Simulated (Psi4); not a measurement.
Excited-state calculation of BH$_{2}$F (part 1 of 3)

The run: excited-state calculation of BH$_{2}$F. Method and program: EOM-CCSD/6-31+G**, UHF (Psi4 1.11).

The geometry comes from this level: PBE0-D4/def2-TZVP (4 decimals).

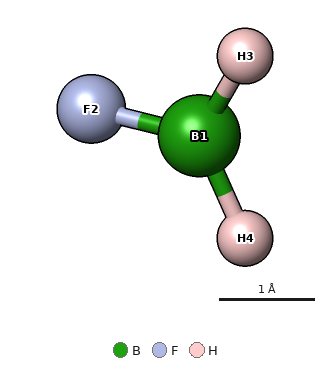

*The input geometry (ball-and-stick view, seen at a tilt; atoms are numbered from 1 in the order of the input).*

Bond lengths as drawn: B–F 1.32 Å and B–H 1.20 Å.

### Summary

| quantity | value |
| --- | --- |
| outcome | converged |
| total energy | −125.615535 hartree |
| SCF energy | −125.329718 hartree |
| MP2 energy | −125.600742 hartree |
| CCSD energy | −125.615535 hartree |
| basis functions | 48 |
| T1 diagnostic | 0.019 |
| HOMO of the SCF reference | −13.29 eV |
| LUMO of the SCF reference | 1.37 eV |
| lowest excitation | 6.04 eV |
| hardware | 1 thread of Intel Xeon @ 2.60GHz (Ice Lake), 24 GiB of memory available, shared host |
| wall time | 14 s |
| peak memory | 0.28 GiB |

### Input file (bfh2.py)
```python
import psi4
from rdkit import Chem

psi4.set_memory('1600 MB')
psi4.set_num_threads(1)
psi4.core.set_output_file('bfh2.out', False)

rd = Chem.SDMolSupplier('bfh2.sdf', removeHs=False, sanitize=False)[0]
xyz = rd.GetConformer().GetPositions()
atoms = '\n'.join(f'{a.GetSymbol()} {x:.4f} {y:.4f} {z:.4f}' for a, (x, y, z) in zip(rd.GetAtoms(), xyz))
geom = psi4.geometry('0 1\n' + atoms + '\nsymmetry c1')

psi4.set_options(dict(basis='6-31+G**', reference='uhf', scf_type='pk', roots_per_irrep=[2]))

e, wfn = psi4.properties("eom-ccsd", properties=['oscillator_strength'], molecule=geom, return_wfn=True)
print('E =', round(e, 9))
```

### File bfh2.sdf
```

     RDKit          3D

  4  3  0  0  0  0  0  0  0  0999 V2000
   -0.0273   -0.0040   -0.0308 B   0  0  0  0  0  0  0  0  0  0  0  0
    1.0612   -0.2967    0.6499 F   0  0  0  0  0  0  0  0  0  0  0  0
   -1.0125   -0.6491    0.1862 H   0  0  0  0  0  0  0  0  0  0  0  0
    0.0342    0.8896   -0.8256 H   0  0  0  0  0  0  0  0  0  0  0  0
  2  1  1  0
  3  1  1  0
  4  1  1  0
M  END
$$$$
```

Launched with:
```bash
python bfh2.py
```

### Output
```
=> Loading Basis Set <=

    Name: 6-31+G**
    Role: ORBITAL
    Keyword: BASIS

         ---------------------------------------------------------
                                   SCF
                              UHF Reference
                        1 Threads,   1525 MiB Core
         ---------------------------------------------------------

  ==> Geometry <==

    Molecular point group: c1
    Full point group: C1

    Geometry (in Angstrom), charge = 0, multiplicity = 1:

       Center              X                  Y                   Z               Mass
    ------------   -----------------  -----------------  -----------------  -----------------
         B           -0.616700893711     0.165828580121    -0.385652607162    11.009305360000
         F            0.471799106289    -0.126871419879     0.295047392838    18.998403162730
         H           -1.601900893711    -0.479271419879    -0.168652607162     1.007825032230
         H           -0.555200893711     1.059428580121    -1.180452607162     1.007825032230

  Running in c1 symmetry.

  Rotational constants: A =      7.45578  B =      1.07051  C =      0.93610 [cm^-1]
  Rotational constants: A = 223518.73916  B =  32093.00117  C =  28063.60596 [MHz]
  Nuclear repulsion =   27.175758468175218

  Charge       = 0
  Multiplicity = 1
  Electrons    = 16
  Nalpha       = 8
  Nbeta        = 8

  ==> Algorithm <==

  SCF Algorithm Type is PK.
  DIIS enabled.
  MOM disabled.
  Fractional occupation disabled.
  Guess Type is SAD.
  Energy threshold   = 1.00e-10
  Density threshold  = 1.00e-10
  Integral threshold = 1.00e-12

  ==> Primary Basis <==

  Basis Set: 6-31+G**
    Blend: 6-31+G**
    Number of shells: 22
    Number of basis functions: 48
    Number of Cartesian functions: 48
    Spherical Harmonics?: false
    Max angular momentum: 2

  ==> Integral Setup <==

  Using in-core PK algorithm.
   Calculation information:
      Number of atoms:                   4
      Number of AO shells:              22
      Number of primitives:             44
      Number of atomic orbitals:        48
      Number of basis functions:        48

      Integral cutoff                 1.00e-12
      Number of threads:                 1

  Performing in-core PK
  Using 1384152 doubles for integral storage.
  We computed 32127 shell quartets total.
  Whereas there are 32131 unique shell quartets.

  ==> DiskJK: Disk-Based J/K Matrices <==

    J tasked:                  Yes
    K tasked:                  Yes
    wK tasked:                  No
    Memory [MiB]:             1144
    Schwarz Cutoff:          1E-12

  Minimum eigenvalue in the overlap matrix is 2.9989604151E-03.
  Reciprocal condition number of the overlap matrix is 4.4684104636E-04.
    Using symmetric orthogonalization.

  ==> Pre-Iterations <==

  SCF Guess: Superposition of Atomic Densities via on-the-fly atomic UHF (no occupation information).

   -------------------------
    Irrep   Nso     Nmo
   -------------------------
     A         48      48
   -------------------------
    Total      48      48
   -------------------------

  ==> Iterations <==

                        Total Energy        Delta E     RMS |[F,P]|

   @UHF iter SAD:  -124.48367025012315   -1.24484e+02   0.00000e+00
   @UHF iter   1:  -125.30564271074913   -8.21972e-01   5.53448e-03 ADIIS/DIIS
   @UHF iter   2:  -125.32100016047210   -1.53574e-02   3.56178e-03 ADIIS/DIIS
   @UHF iter   3:  -125.32959700381161   -8.59684e-03   2.69246e-04 ADIIS/DIIS
   @UHF iter   4:  -125.32971475683672   -1.17753e-04   3.20099e-05 DIIS
   @UHF iter   5:  -125.32971728120245   -2.52437e-06   9.36433e-06 DIIS
   @UHF iter   6:  -125.32971751640709   -2.35205e-07   2.29627e-06 DIIS
   @UHF iter   7:  -125.32971753135445   -1.49474e-08   4.08065e-07 DIIS
   @UHF iter   8:  -125.32971753183739   -4.82942e-10   5.58681e-08 DIIS
   @UHF iter   9:  -125.32971753184586   -8.46967e-12   1.05665e-08 DIIS
   @UHF iter  10:  -125.32971753184619   -3.26850e-13   1.77926e-09 DIIS
   @UHF iter  11:  -125.32971753184620   -1.42109e-14   1.98505e-10 DIIS
   @UHF iter  12:  -125.32971753184617    2.84217e-14   2.21488e-11 DIIS
  Energy and wave function converged.

  ==> Post-Iterations <==

   @Spin Contamination Metric:   8.881784197E-15
   @S^2 Expected:                0.000000000E+00
   @S^2 Observed:                8.881784197E-15
   @S   Expected:                0.000000000E+00
   @S   Observed:                0.000000000E+00

    Orbital Energies [Eh]
    ---------------------

    Alpha Occupied:

       1A    -26.324185     2A     -7.671433     3A     -1.625107
       4A     -0.796152     5A     -0.708161     6A     -0.677347
       7A     -0.629970     8A     -0.488246

    Alpha Virtual:

       9A      0.050380    10A      0.073536    11A      0.077496
      12A      0.086836    13A      0.162214    14A      0.298452
      15A      0.343164    16A      0.350626    17A      0.359408
      18A      0.363130    19A      0.428122    20A      0.461877
      21A      0.698738    22A      0.705063    23A      0.759895
      24A      1.043962    25A      1.127676    26A      1.171657
      27A      1.362404    28A      1.487024    29A      1.760379
      30A      1.794049    31A      1.849344    32A      1.857728
      33A      1.873815    34A      2.099990    35A      2.113524
      36A      2.120013    37A      2.211828    38A      2.267599
      39A      2.500346    40A      2.687379    41A      2.730728
      42A      2.877173    43A      2.996520    44A      3.423784
      45A      3.624759    46A      3.626525    47A      3.908510
      48A      5.356102

    Beta Occupied:

       1A    -26.324185     2A     -7.671433     3A     -1.625107
       4A     -0.796152     5A     -0.708161     6A     -0.677347
       7A     -0.629970     8A     -0.488246

    Beta Virtual:

       9A      0.050380    10A      0.073536    11A      0.077496
      12A      0.086836    13A      0.162214    14A      0.298452
      15A      0.343164    16A      0.350626    17A      0.359408
      18A      0.363130    19A      0.428122    20A      0.461877
      21A      0.698738    22A      0.705063    23A      0.759895
      24A      1.043962    25A      1.127676    26A      1.171657
      27A      1.362404    28A      1.487024    29A      1.760379
      30A      1.794049    31A      1.849344    32A      1.857728
      33A      1.873815    34A      2.099990    35A      2.113524
      36A      2.120013    37A      2.211828    38A      2.267599
      39A      2.500346    40A      2.687379    41A      2.730728
      42A      2.877173    43A      2.996520    44A      3.423784
      45A      3.624759    46A      3.626525    47A      3.908510
      48A      5.356102

    Final Occupation by Irrep:
              A
    DOCC [     8 ]
    SOCC [     0 ]
    NA   [     8 ]
    NB   [     8 ]

  @UHF Final Energy:  -125.32971753184617

   => Energetics <=

    Nuclear Repulsion Energy =             27.1757584681752178
    One-Electron Energy =                -227.1697507145578925
    Two-Electron Energy =                  74.6642747145365036
    Total Energy =                       -125.3297175318461711

  UHF NO Occupations:
  HONO-2 :    6  A 2.0000000
  HONO-1 :    7  A 2.0000000
  HONO-0 :    8  A 2.0000000
  LUNO+0 :    9  A 0.0000000
  LUNO+1 :   10  A 0.0000000
  LUNO+2 :   11  A 0.0000000
  LUNO+3 :   12  A 0.0000000

Computation Completed

Properties will be evaluated at   0.000000,   0.000000,   0.000000 [a0]

Properties computed using the SCF density matrix

 Multipole Moments:

 ------------------------------------------------------------------------------------
     Multipole            Electronic (a.u.)      Nuclear  (a.u.)        Total (a.u.)
 ------------------------------------------------------------------------------------

 L = 1.  Multiply by 2.5417464519 to convert [e a0] to [Debye]
 Dipole X            :          1.5252965           -1.8791707           -0.3538742
 Dipole Y            :         -0.4103368            0.5054210            0.0950842
 Dipole Z            :          0.9540896           -1.1752995           -0.2212099
 Magnitude           :                                                    0.4280208

 ------------------------------------------------------------------------------------

	total time  =          0 seconds =       0.00 minutes
 MINTS: Wrapper to libmints.

   Calculation information:
      Number of threads:                 1
      Number of atoms:                   4
      Number of AO shells:              22
      Number of SO shells:              22
      Number of primitives:             44
      Number of atomic orbitals:        48
      Number of basis functions:        48

      Number of irreps:                  1
      Integral cutoff                 1.00e-12
      Number of functions per irrep: [  48 ]

 OEINTS: Overlap, kinetic, potential, dipole, and quadrupole integrals
         stored in file 35.

      Computing two-electron integrals...done
      Computed 661294 non-zero two-electron integrals.
        Stored in file 33.

	Wfn Parameters:
	--------------------
	Wavefunction         = EOM_CCSD
	Number of irreps     = 1
	Number of MOs        = 48
	Number of active MOs = 48
	AO-Basis             = NONE
	Semicanonical        = false
	Reference            = UHF
	Print Level          = 1

	IRREP	# MOs	# FZDC	# DOCC	# SOCC	# VIRT	# FZVR
	-----	-----	------	------	------	------	------
	 A	   48	    0	    8	    0	    40	    0
	Transforming integrals...
	IWL integrals will be deleted.
	(OO|OO)...
	Presorting SO-basis two-electron integrals.
	Sorting File: SO Ints (nn|nn) nbuckets = 1
	Constructing frozen core operators
	Starting AA/AB first half-transformation.
	Sorting AA/AB half-transformed integrals.
	Starting BB first half-transformation.
	Sorting BB half-transformed integrals.
	First half integral transformation complete.
	Starting AA second half-transformation.
	Starting AB second half-transformation.
	Starting BB second half-transformation.
	Two-electron integral transformation complete.
	(OO|OV)...
	Starting AA second half-transformation.
	Starting AB second half-transformation.
	Starting BB second half-transformation.
	Two-electron integral transformation complete.
	(OO|VV)...
	Starting AA second half-transformation.
	Starting AB second half-transformation.
	Starting BB second half-transformation.
	Two-electron integral transformation complete.
	(OV|OO)...
	Starting AA/AB first half-transformation.
	Sorting AA/AB half-transformed integrals.
	Starting BB first half-transformation.
	Sorting BB half-transformed integrals.
	First half integral transformation complete.
	Starting AA second half-transformation.
	Starting AB second half-transformation.
	Starting BB second half-transformation.
	Two-electron integral transformation complete.
	(OV|OV)...
	Starting AA second half-transformation.
	Starting AB second half-transformation.
	Starting BB second half-transformation.
	Two-electron integral transformation complete.
	(OV|VV)...
	Starting AA second half-transformation.
	Starting AB second half-transformation.
	Starting BB second half-transformation.
	Two-electron integral transformation complete.
	(VV|OO)...
	Starting AA/AB first half-transformation.
	Sorting AA/AB half-transformed integrals.
	Starting BB first half-transformation.
	Sorting BB half-transformed integrals.
	First half integral transformation complete.
	Starting AA second half-transformation.
	Starting AB second half-transformation.
	Starting BB second half-transformation.
	Two-electron integral transformation complete.
	(VV|OV)...
	Starting AA second half-transformation.
	Starting AB second half-transformation.
	Starting BB second half-transformation.
	Two-electron integral transformation complete.
	(VV|VV)...
	Starting AA second half-transformation.
	Starting AB second half-transformation.
	Starting BB second half-transformation.
	Two-electron integral transformation complete.
	Frozen core energy     =      0.00000000000000

	Size of irrep 0 of <AB|CD> integrals:      0.608 (MW) /      4.867 (MB)
	Total:                                     0.608 (MW) /      4.867 (MB)

	Size of irrep 0 of <ab|cd> integrals:      0.608 (MW) /      4.867 (MB)
	Total:                                     0.608 (MW) /      4.867 (MB)

	Size of irrep 0 of <Ab|Cd> integrals:      2.560 (MW) /     20.480 (MB)
	Total:                                     2.560 (MW) /     20.480 (MB)

	Size of irrep 0 of <IA|BC> integrals:      0.512 (MW) /      4.096 (MB)
	Total:                                     0.512 (MW) /      4.096 (MB)

	Size of irrep 0 of <ia|bc> integrals:      0.512 (MW) /      4.096 (MB)
	Total:                                     0.512 (MW) /      4.096 (MB)

	Size of irrep 0 of <Ia|Bc> integrals:      0.512 (MW) /      4.096 (MB)
	Total:                                     0.512 (MW) /      4.096 (MB)

	Size of irrep 0 of <iA|bC> integrals:      0.512 (MW) /      4.096 (MB)
	Total:                                     0.512 (MW) /      4.096 (MB)

	Size of irrep 0 of tIjAb amplitudes:       0.102 (MW) /      0.819 (MB)
	Total:                                     0.102 (MW) /      0.819 (MB)
```
